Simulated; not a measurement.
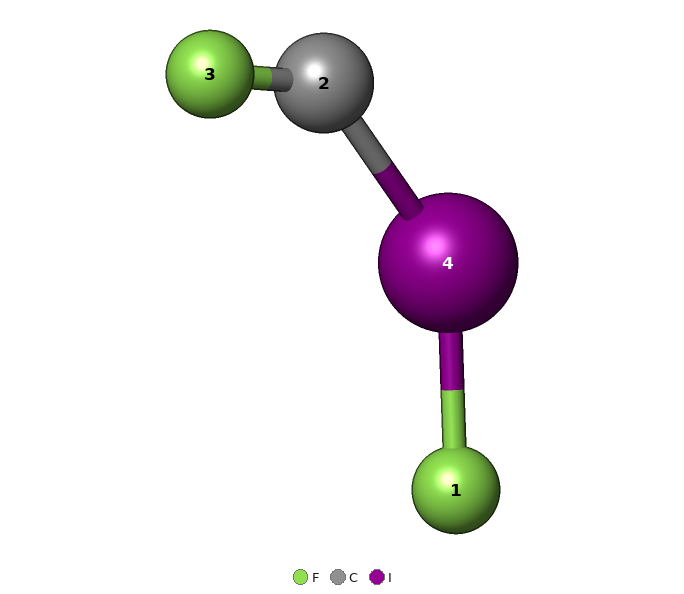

Numbered structure. Charge +1, singlet. The geometry was computed by an optimisation with PBE0-D4/def2-TZVP. No frequency run is at hand to confirm it as a minimum.

List the bonds and their lengths.

```csv
bond,length (Å)
F1–I4,1.887
C2–F3,1.213
C2–I4,2.033
```

The PBE0-D4/def2-TZVP run behind this (4 atoms in its input) took 21 s of wall time on 2 threads of Intel Xeon Platinum 8259CL. The host was shared with other jobs. The program was a development build.
